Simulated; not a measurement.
# Match the bands to the compounds

ZnF₂, CdF₂ and HgF₂ in single layers of one structure, each calculated with the PBE functional. They differ in one element alone, Zn, Cd and Hg, which stand in one column of the periodic table. Each panel has its zero at its own valence-band top.

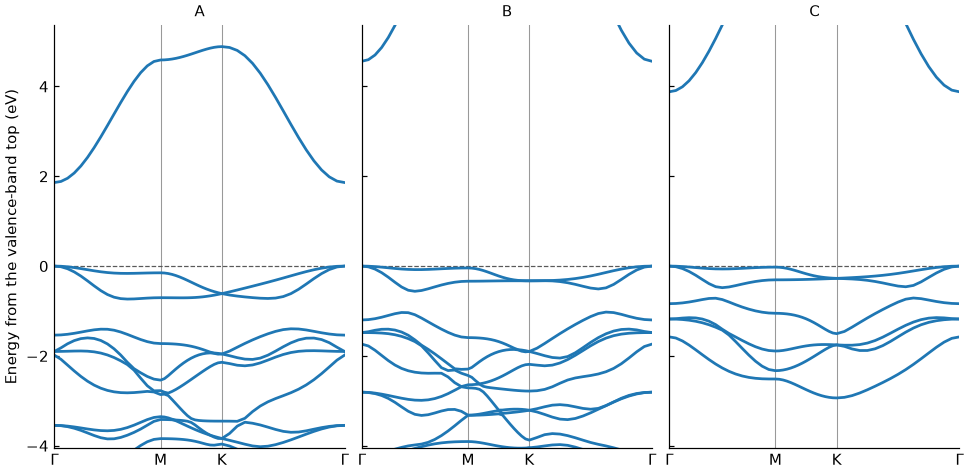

**Which panel shows which compound? The gap falls down the column in these runs.**

A is HgF₂, B is ZnF₂ and C is CdF₂.

| compound | a (Å) | gap on the path (eV) | kind | valence top | conduction bottom |
| --- | --- | --- | --- | --- | --- |
| ZnF₂ | 3.16 | 4.56 | direct | Γ | Γ |
| CdF₂ | 3.53 | 3.88 | direct | Γ | Γ |
| HgF₂ | 3.67 | 1.86 | direct | Γ | Γ |

All three gaps are direct on this path. Spin–orbit coupling is left out, which matters most for the heaviest of them.

Wall times of the underlying runs (SCF, bands and DOS, PBE-D3(BJ), 3 atoms, cutoff 420 eV), on shared hosts:

| formula | k-mesh | hardware | wall time |
| --- | --- | --- | --- |
| ZnF2 | 24×24×1 | 2 threads of Intel Xeon at 2.70GHz | 15 s |
| CdF2 | 18×18×1 | 2 threads of Intel Xeon Platinum 8375C at 2.90GHz (Ice Lake) | 13 s |
| HgF2 | 18×18×1 | 2 threads of Intel Xeon Platinum 8488C (Sapphire Rapids) | 8.6 s |
